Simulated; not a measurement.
## Single-point calculation, with input and output: Ca3BAsO3

- system: Ca3BAsO3 (P1, 16 atoms in the cell)
- method: DFT with r2SCAN, PAW plane waves, no spin polarisation

The structure is a generated one, with these elements put on the sites of a known structure type; it need not be a known phase. Figures and captions count atoms from 1; the log counts them from 0 in places.

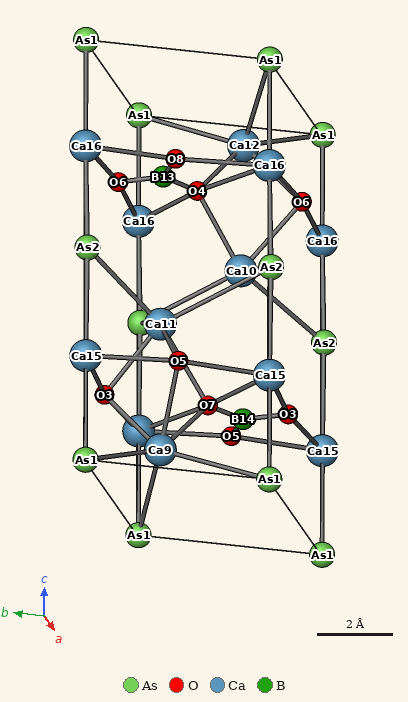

Figure 1. The input geometry (ball-and-stick view of the cell of the calculation, seen at an oblique angle; atoms are numbered from 1 in the order of the input).

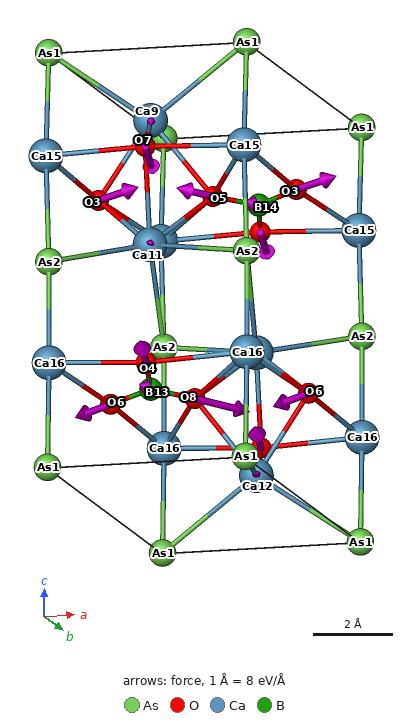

Figure 2. Forces on the atoms as pink arrows (ball-and-stick view of the cell of the calculation, set on other vectors, seen at an oblique angle; atoms are numbered from 1 in the order of the input); the smallest are left out. The largest act on O8 (12.35 eV/Å); O7 (10.69 eV/Å); O3 (9.63 eV/Å); O6 (8.89 eV/Å), among others. The geometry is not a stationary point of this energy.

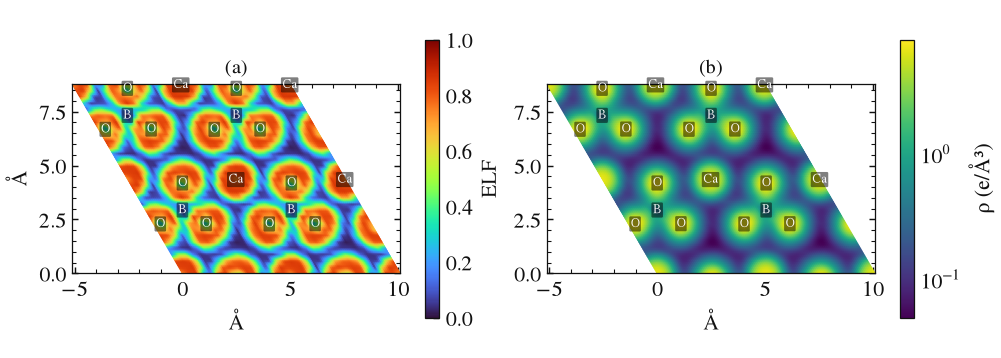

Figure 3. (a) electron localisation function; (b) valence pseudo-density on the plane of lattice vectors 1 and 2 of the input at fractional height 0.749 along vector 3, 2 × 2 cells, interpolated from points about 0.3 Å apart. The plane passes within 0.2 Å of O, B and Ca sites. The density in this plane falls to 0.05 e/Å³ at its lowest. The fields are smooth PAW fields, not the true ones close to the nuclei.

The input that produced these results follows, with the program's output.

## Input
```yaml
crystal:
  lattice:
    - [5.05254596, -0.01534083, 0.01122588]
    - [-2.53955833, 4.39712372, 0.00417779]
    - [0.02762986, 0.02782633, 12.42131654]
  atoms:
    - { symbol: As, position: [0.001943, 0.992476, 0.000337] }
    - { symbol: As, position: [0.001876, 0.983621, 0.506324] }
    - { symbol: O, position: [0.531068, 0.042226, 0.24775] }
    - { symbol: O, position: [0.483973, 0.525074, 0.749005] }
    - { symbol: O, position: [0.947931, 0.471783, 0.250733] }
    - { symbol: O, position: [0.483146, 0.955307, 0.749827] }
    - { symbol: O, position: [0.53103, 0.478983, 0.248704] }
    - { symbol: O, position: [0.061739, 0.522364, 0.749861] }
    - { symbol: Ca, position: [0.338719, 0.682497, 0.098818] }
    - { symbol: Ca, position: [0.662878, 0.338614, 0.599578] }
    - { symbol: Ca, position: [0.340375, 0.683378, 0.398467] }
    - { symbol: Ca, position: [0.667127, 0.326403, 0.899736] }
    - { symbol: B, position: [0.339142, 0.66968, 0.750344] }
    - { symbol: B, position: [0.654903, 0.324248, 0.245396] }
    - { symbol: Ca, position: [0.020274, 0.997167, 0.251494] }
    - { symbol: Ca, position: [0.991497, 0.991538, 0.746157] }
kpoints:
  mp_grid: { grid: [4, 4, 2], shift: [0.5, 0.5, 0.5] }
magnetization:
  spin_polarized: false
scf:
  occupations: { method: cold, width: 0.0206 }
  lower_state_search: "off"
  max_iter: 200
hamiltonian:
  pseudopotentials: { kind: paw }
  xc: r2scan
basis:
  ecutwfc: 500
  fft_grid_basis: typed
output:
  forces: true
  stress: true
  eigenvalues: true
  populations: true
  elf: true
  write_potential: true
  volumetric_format: npy
  dos:
    e_range: [-12, 8]
    de: 0.05
    projected: { site_lists: { As: [As], B: [B], Ca: [Ca], O: [O] } }
checkpoint:
  read: saved_state
```

Launched with:
```bash
dft run input.yaml --threads 1 --pin off --max-ram 2560MiB --backend cpu --events-out ev --progress --plain --runs-dir out
```

## Output
```
Engine: dft, aarch64-unknown-linux-gnu
Pseudopotentials: kind: paw
Pseudopotential: As, paw, valence charge 15, recommended cutoff 500 eV (meta_gga), As.paw
Pseudopotential: O, paw, valence charge 6, recommended cutoff 500 eV (meta_gga), O.paw
Pseudopotential: Ca, paw, valence charge 10, recommended cutoff 500 eV (meta_gga), Ca.paw
Pseudopotential: B, paw, valence charge 3, recommended cutoff 500 eV (meta_gga), B.paw
Functional definition: r2SCAN
  parameter k0 = 0.174
  parameter k1 = 0.065
  parameter a1 = 4.9479
  exchange = r2scan_x(k0 = k0, k1 = k1, a1 = a1)
  correlation = r2scan_c
Crystal: 16 atoms, lattice volume = 275.474 Å³
Basis set: ecut = 500 eV, 7007 PW (Γ), exchange–correlation on 160×160×384 points (64 copies of the dense FFT grid, shifted against one another)
Bands: 82, of which v1, the nominal top of the filled ones, is band 66 counted from 1 (65 counted from 0)
Symmetry: 1 space group operations
Space group: P1 (ITA 1), of the structure as read, at distance tolerance 6.5e-5 Å
k-points: 16 of 32 (time reversal used)
Non-local potential: As, projectors of the file, l = 0: 2, l = 1: 2, l = 2: 3, l = 3: 1
Non-local potential: O, projectors of the file, l = 0: 2, l = 1: 2, l = 2: 1
Non-local potential: Ca, projectors of the file, l = 0: 3, l = 1: 2, l = 2: 2
Non-local potential: B, projectors of the file, l = 0: 2, l = 1: 2, l = 2: 1
PAW form: soft (Blöchl's): semilocal exchange-correlation on the pseudo side does not see the compensation charge
PAW frozen core: As, regenerated for the run's functional (the file was generated under x = pbe(κ = 0.804, μ = 0.2195149727645171), c = pbe(β = 0.06672455060314922))
PAW frozen core: O, regenerated for the run's functional (the file was generated under x = pbe(κ = 0.804, μ = 0.2195149727645171), c = pbe(β = 0.06672455060314922))
PAW frozen core: Ca, regenerated for the run's functional (the file was generated under x = pbe(κ = 0.804, μ = 0.2195149727645171), c = pbe(β = 0.06672455060314922))
PAW frozen core: B, regenerated for the run's functional (the file was generated under x = pbe(κ = 0.804, μ = 0.2195149727645171), c = pbe(β = 0.06672455060314922))
PAW one-centre angular grid: As, 590 points (default); XC on 160 Gauss nodes
PAW one-centre angular grid: O, 302 points (default); XC on 160 Gauss nodes
PAW one-centre angular grid: Ca, 302 points (default); XC on 160 Gauss nodes
PAW one-centre angular grid: B, 302 points (default); XC on 160 Gauss nodes
Initial density: read from a saved state, or passed on in memory by an earlier SCF of this step, an earlier step, the calling program or the single point that the run made first
Initial wavefunctions: pseudopotential atomic-orbital guess
Functional: x = r2scan, c = r2scan; τ floored in thin density (d = 2e-4 eV/Å³)
iter 1 solved again at ethr=4.46e-7 eV; its pass at ethr=3.10e-3 eV (dr2=5.89e-4 eV) is discarded
SCF iter   1: F=—  HF=-24406.469325 eV  |F-HF|=—  |Δ(HF+E_count)|=         —  Δρ=9.33e-4  dr2=6.21e-4  dr2_τ=1.85e-3  ethr=4.46e-7  ⟨swp⟩=6.2  Hψ=9974  notcnv=0
preconditioner: auto → Resta (q_TF=auto, 2.413 Å⁻¹)  ε∞=2.8  [insulator: Δε(μ)=3.014 eV  Ē_g=16.884 eV  σ=0.021 eV  W_gap=1.00  n_scr=50 (ndim 8)  ℏωp=22.4 eV  f_vac=0.030  D(μ)=0.00/eV (n_scr^D=0)  ε∞_Penn≈2.8]
SCF iter   2: F=—  HF=-24406.487144 eV  |F-HF|=—  |Δ(HF+E_count)|=   1.78e-2  S|Δr|=    0.00e0  Δρ=4.77e-4  dr2=1.20e-4  dr2_τ=2.52e-4  ethr=4.46e-7  ⟨swp⟩=2.0  Hψ=2627  notcnv=0  defer=10
SCF iter   3: F=—  HF=-24406.487962 eV  |F-HF|=—  |Δ(HF+E_count)|=   8.18e-4  S|Δr|=    0.00e0  Δρ=1.38e-4  dr2=2.10e-5  dr2_τ=1.83e-5  ethr=9.11e-8  ⟨swp⟩=2.0  Hψ=2148  notcnv=0  defer=10
SCF iter   4: F=—  HF=-24406.488278 eV  |F-HF|=—  |Δ(HF+E_count)|=   3.16e-4  S|Δr|=    0.00e0  Δρ=2.57e-5  dr2=1.66e-6  dr2_τ=3.23e-7  ethr=1.59e-8  ⟨swp⟩=2.0  Hψ=2102  notcnv=0  defer=10
SCF iter   5: F=—  HF=-24406.488279 eV  |F-HF|=—  |Δ(HF+E_count)|=   6.53e-7  S|Δr|=    0.00e0  Δρ=1.53e-5  dr2=2.24e-7  dr2_τ=2.17e-7  ethr=1.26e-9  ⟨swp⟩=2.0  Hψ=1747  notcnv=0  defer=10
SCF iter   6: F=-24406.488279 eV  HF=-24406.488279 eV  |F-HF|=9.09e-9  |Δ(HF+E_count)|=   6.70e-7  S|Δr|=    0.00e0  Δρ=4.41e-6  dr2=3.46e-8  dr2_τ=9.37e-9  ethr=7.58e-11  ⟨swp⟩=13.3  Hψ=9543  notcnv=0
SCF 1 converged in 6 iterations: F = -24406.488279 eV  dr2 = 3.46e-8
  greatest PAW one-centre occupation: 0.999 electrons in one spin orbital (limit 2), on the As atom at site 0 (counted from 0), in its partial waves of l = 2
SCF converged after 6 iterations
Stability not checked: this state was not tested for a lower state beside it, because cold or Methfessel-Paxton smearing, or corrected tetrahedra, fill the levels in a way that the test cannot read (fill_not_monotonic; see scf.lower_state_search)
Free energy (F): -24406.488279 eV
Harris-Foulkes:  -24406.488279 eV  (|F-HF|=9.09e-9)
Internal energy: -24406.488279 eV  (E = F + TS)
E sigma→0 (E₀):  -24406.488279 eV
Fermi energy:    7.986245 eV
Step filling:    the computed levels leave a gap of 3.0249 eV = 146.8 smearing widths at the electron count; against every level under it full and every level over it empty, smearing changes F+E_penalty+E_count by +0.00e0 meV and its σ→0 estimate by +0.00e0 meV
--- Per-component energies (eV) ---
  E_band       = -1516.108016
  E_kinetic    = 3067.650594
  E_local      = -10993.507372  (includes V_loc(G=0)·N_el)
  E_nonlocal   = -645.724370
  E_hartree    = 4580.432588
  E_xc         = -1482.214179
  E_vxc        = -2064.144242  (∫ρ·V_xc dr)
  E_paw        = -10007.460663  (= ΣΔE_a)
  E_vpaw       = -166.702957  (= ΣTr[D̂ρ^β])
  E_aug_tail   = 0.006282  (compensation charges beyond the density's cutoff)
  E_vtau       = 125.446872  (kinetic-family band-sum trace: ∫τ·v_τ [+ j·A + Jᵃ·Aᵃ] dr)
  E_ewald      = -8921.203823
  E_core_change = -4.467337  (= ΣΔE_core)
  E_smearing   = -0.000000  (= −TS)
  E_closure    = -0.000000  (closes the sum)
  Σ components = -24406.488279   (vs F -24406.488279, Δ=0.00e0)
--- Forces (eV/Å), atoms counted from 1 ---
  atom   1  As    -0.02673882     0.11072739    -0.01568993
  atom   2  As    -0.11000849     0.26835796    -0.58576681
  atom   3  O     -0.58511256    -9.61509818    -0.06740818
  atom   4  O      7.44313008    -3.75778731    -0.06612404
  atom   5  O      7.18755712     4.06774082     0.07281279
  atom   6  O      0.06889043     8.89275558     0.06176773
  atom   7  O     -9.58682727     4.72709195     0.01584417
  atom   8  O    -10.74184495    -6.10356604    -0.01064479
  atom   9  Ca     0.16344658    -0.42666179     1.09443336
  atom  10  Ca     0.15741993    -0.14392207     1.27948154
  atom  11  Ca     0.10866725    -0.44329223    -1.05642309
  atom  12  Ca    -0.03579758     0.09975921    -1.24084975
  atom  13  B      3.04225975     0.77332600    -0.03708741
  atom  14  B      3.38852714     1.31494392     0.31095706
  atom  15  Ca    -0.62369248     0.05986727    -0.13374057
  atom  16  Ca     0.15014357     0.17572769     0.37836862
  max |Σ_I F_I| component: 6.93e-5 eV/Å
--- Stress (GPa, compression-positive) ---
       15.590629       0.501156      -0.226043
        0.501198      14.503588      -0.000594
       -0.226026      -0.000598      -4.897698
  P = ⅓ Tr σ = 8.3988 GPa (83.988 kbar)
--- Band table (eV; the first three rows and the last of 16) ---
  k-point 0: bands = ["-35.3022", "-35.0984", "-35.0947", "-35.0832", "-34.5625", "-34.3424", "-27.1824", "-27.1817", "-27.1630", "-27.1618", "-27.1602", "-27.0710", "-27.0699", "-27.0519", "-27.0512", "-27.0482", "-15.8321", "-15.6590", "-15.5120", "-15.4607", "-15.3295", "-15.3061", "-15.2990", "-15.2716", "-15.2482", "-15.2263", "-15.2190", "-15.1764", "-15.0367", "-14.8782", "-14.7746", "-14.7419", "-14.5693", "-14.5504", "-14.3780", "-14.2443", "-13.3498", "-12.9555", "-12.6601", "-12.5404", "-2.3178", "-2.1787", "-0.5734", "-0.3775", "0.4022", "0.5808", "0.6200", "0.6342", "0.7460", "0.7986", "3.5373", "3.7538", "3.8365", "3.9059", "4.0195", "4.0425", "4.2116", "4.3719", "5.5678", "5.5849", "5.6399", "5.7698", "5.9261", "6.2059", "6.2594", "6.3541", "9.7784", "9.9121", "10.1081", "10.2465", "10.6503", "10.7615", "11.1797", "11.2830", "11.3581", "11.4179", "11.7636", "11.9913", "12.1408", "12.2442", "12.3190", "12.4079"]
  k-point 1: bands = ["-35.3022", "-35.0984", "-35.0947", "-35.0832", "-34.5625", "-34.3424", "-27.1824", "-27.1817", "-27.1630", "-27.1618", "-27.1602", "-27.0710", "-27.0699", "-27.0519", "-27.0512", "-27.0482", "-15.8321", "-15.6589", "-15.5121", "-15.4606", "-15.3299", "-15.3062", "-15.2970", "-15.2740", "-15.2485", "-15.2252", "-15.2186", "-15.1768", "-15.0367", "-14.8782", "-14.7746", "-14.7419", "-14.5693", "-14.5504", "-14.3780", "-14.2443", "-13.3498", "-12.9555", "-12.6601", "-12.5404", "-2.3180", "-2.1785", "-0.5734", "-0.3775", "0.4022", "0.5808", "0.6196", "0.6352", "0.7461", "0.7979", "3.5377", "3.7527", "3.8375", "3.9050", "4.0206", "4.0427", "4.2101", "4.3721", "5.5686", "5.5857", "5.6408", "5.7652", "5.9409", "6.2026", "6.2469", "6.3570", "9.7778", "9.9066", "10.1132", "10.2585", "10.6419", "10.7415", "11.1741", "11.3107", "11.3688", "11.4290", "11.7504", "12.0094", "12.0876", "12.2614", "12.3173", "12.3965"]
  k-point 2: bands = ["-35.3018", "-35.0979", "-35.0933", "-35.0842", "-34.5625", "-34.3423", "-27.1823", "-27.1816", "-27.1630", "-27.1617", "-27.1602", "-27.0709", "-27.0699", "-27.0519", "-27.0512", "-27.0482", "-15.8303", "-15.6887", "-15.5860", "-15.4759", "-15.3850", "-15.3624", "-15.3050", "-15.2739", "-15.2626", "-15.2307", "-15.2189", "-15.1771", "-15.1077", "-14.9841", "-14.7960", "-14.7685", "-14.6137", "-14.5625", "-14.2041", "-14.0216", "-13.2924", "-12.9334", "-12.5806", "-12.4628", "-2.2001", "-2.0516", "-0.1962", "-0.1038", "0.3131", "0.6082", "0.6545", "0.8048", "0.8423", "1.0023", "2.9281", "3.1195", "3.4047", "3.6943", "3.8431", "4.0291", "4.0765", "4.0895", "5.1680", "5.1774", "5.3393", "5.5850", "5.9086", "6.0656", "6.1503", "6.3584", "9.5812", "9.7937", "10.6931", "10.7497", "10.8916", "10.9796", "11.2342", "11.3563", "11.4152", "11.8254", "11.9414", "12.2834", "12.3449", "12.4805", "12.5285", "12.6016"]
  k-point 15: bands = ["-35.3019", "-35.0982", "-35.0941", "-35.0835", "-34.5625", "-34.3422", "-27.1823", "-27.1816", "-27.1630", "-27.1618", "-27.1602", "-27.0709", "-27.0699", "-27.0519", "-27.0512", "-27.0481", "-15.9091", "-15.6853", "-15.5089", "-15.4688", "-15.3579", "-15.3341", "-15.3074", "-15.2791", "-15.2500", "-15.2322", "-15.2160", "-15.1742", "-15.0754", "-14.9563", "-14.7753", "-14.7690", "-14.5774", "-14.5661", "-14.2294", "-14.1150", "-13.2896", "-12.8792", "-12.6532", "-12.5498", "-2.2466", "-2.0996", "-0.4589", "-0.1973", "0.4028", "0.5348", "0.6333", "0.7757", "0.7940", "0.8634", "3.4427", "3.5324", "3.5834", "3.8353", "3.8669", "3.9831", "4.0291", "4.1513", "5.2029", "5.3248", "5.4453", "5.5944", "5.8565", "6.1527", "6.2818", "6.3454", "9.6718", "9.8048", "10.4251", "10.5655", "10.7705", "10.8944", "11.2237", "11.4936", "11.5624", "11.6422", "11.9157", "12.1274", "12.2448", "12.3063", "12.4230", "12.4630"]
--- Löwdin populations: 16 sites ---
  site symbol       q [e]
     0     As     16.8122
     1     As     16.8174
     2      O      6.8734
     3      O      6.8953
     4      O      6.9001
     5      O      6.8805
     6      O      6.8549
     7      O      6.8519
     8     Ca      8.4053
     9     Ca      8.4000
    10     Ca      8.4045
    11     Ca      8.4049
    12      B      2.5231
    13      B      2.5238
    14     Ca      8.3495
    15     Ca      8.3437
  spilling = 0.013329 (of n_electrons = 132.000000)
```

## Summary

```json
{"quantity": "outcome", "value": "converged"}
{"quantity": "space group (tolerance 0.01 Å)", "value": "P1 (1)"}
{"quantity": "electrons treated", "value": "132"}
{"quantity": "free energy", "value": "−24406.4883 eV"}
{"quantity": "Fermi energy", "value": "7.986 eV"}
{"quantity": "gap on the k-point mesh", "value": "3.02 eV"}
{"quantity": "pressure", "value": "8.40 GPa"}
{"quantity": "largest force (length of the vector)", "value": "12.355 eV/Å"}
{"quantity": "hardware", "value": "1 thread of Arm Neoverse V2, 24 GiB of memory available, shared host"}
{"quantity": "wall time", "value": "1.7 min"}
{"quantity": "peak memory", "value": "1.1 GiB"}
```
